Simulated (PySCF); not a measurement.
# C3H7FN2Si2: what the fields show

Input file:

```
{"job": {"kind": "nmr", "xc": "PBE0", "basis": "pcSseg-1"}, "charge": 0, "multiplicity": 1}
N      1.103756     3.272639     0.413545
C      1.387831     2.159508     0.336880
C      1.846413     0.842949     0.259267
C      1.131096    -0.282409     0.082635
N     -0.218894    -0.438315    -0.066521
Si    -1.329654     0.939325    -0.043951
Si    -0.876473    -2.041344    -0.280027
F      0.362241    -3.062421    -0.258815
H      2.920391     0.750269     0.358111
H      1.692188    -1.207455     0.052920
H     -1.003197     1.792025    -1.178488
H     -2.636938     0.307728    -0.230630
H     -1.243567     1.556762     1.272428
H     -1.687256    -2.408433     0.865648
H     -1.452351    -2.172838    -1.604914
```

Launched as:

```sh
OMP_NUM_THREADS=1 python probes_run.py task.json out
```

Geometry: GFN2-xTB.

Level of theory: PBE0/pcSseg-1, SCF density, gas phase, non-relativistic (PySCF).

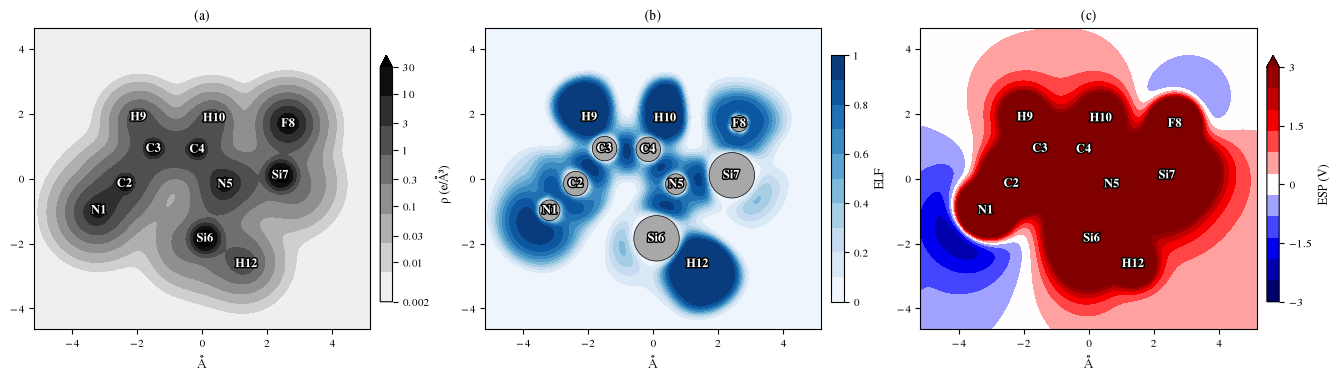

Figure 1. (a) total electron density; (b) electron localisation function; (c) electrostatic potential on the plane of atoms C4, N5 and Si6. Grey discs cover the atomic cores in the ELF map.

Q: Read the bonding off the picture.

A: Atoms in the plane: N, C, Si, F and H.
C–N (1.15 Å): the density is about 3.5 e/Å³ at the midpoint; the ELF peaks at about 0.85 between the atoms; a short, multiple covalent bond.
C–C (1.35 Å): ρ at the midpoint is about 2.2 e/Å³; the ELF peaks at about 0.95 between the atoms (a short, multiple covalent bond).
Si–F (1.61 Å): ρ at the midpoint is about 1.1 e/Å³; the ELF peaks at about 0.85 in the valence shell of F, 0.6 Å from its nucleus, and is about 0.50 at the midpoint.
Si–N (1.75 Å): ρ is about 1.1 e/Å³ halfway; the ELF peaks at about 0.90 between the atoms; a shared but strongly polarised pair.
C–H (1.08 Å): the density is about 2.1 e/Å³ at the midpoint; the ELF climbs to about 1 towards the hydrogen, as it does in any bond to H (an ordinary covalent bond to hydrogen).
The ELF also peaks beside N1 and F8, away from the bonds: lone-pair regions.
In this plane, outside the dense part of the molecule, the potential is most negative (−2.3 V) near N1.

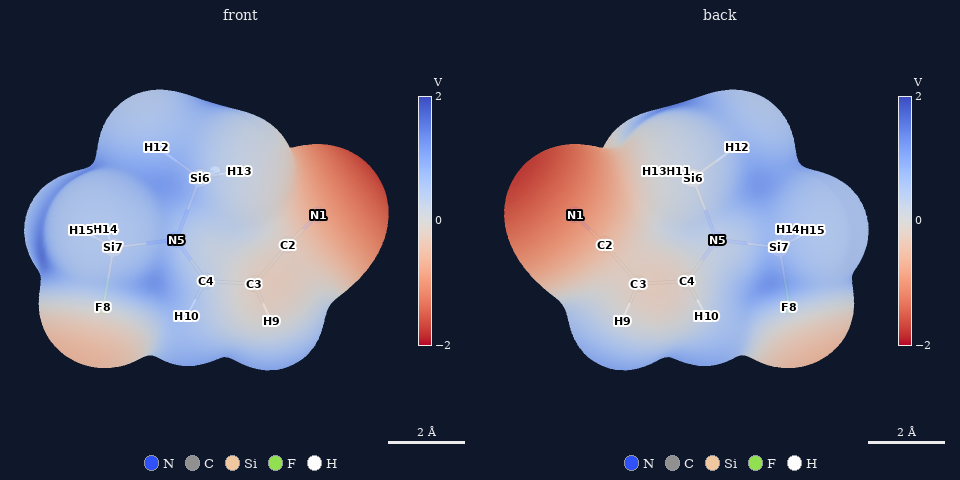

Figure 2. The molecular electrostatic potential painted on the density surface at 0.001 e/bohr³, seen from the front and from behind; the colour scale runs from red (negative) to blue (positive).

Q: Which sites attract a positive test charge, and which a negative one?

A: A positive charge is drawn to the negative regions and a negative charge to the positive ones. The most negative region (about −1.7 V) lies over N1, the most positive (about +1.5 V) over Si6 and Si7. N1 is a likely acceptor of a hydrogen bond.

Time and hardware: the PBE0/pcSseg-1 NMR shielding run behind this (15 atoms in its input) took 39 s (wall time) on one thread of Intel Xeon Platinum 8375C, with a peak memory of 0.88 GiB. The host was shared with other jobs.
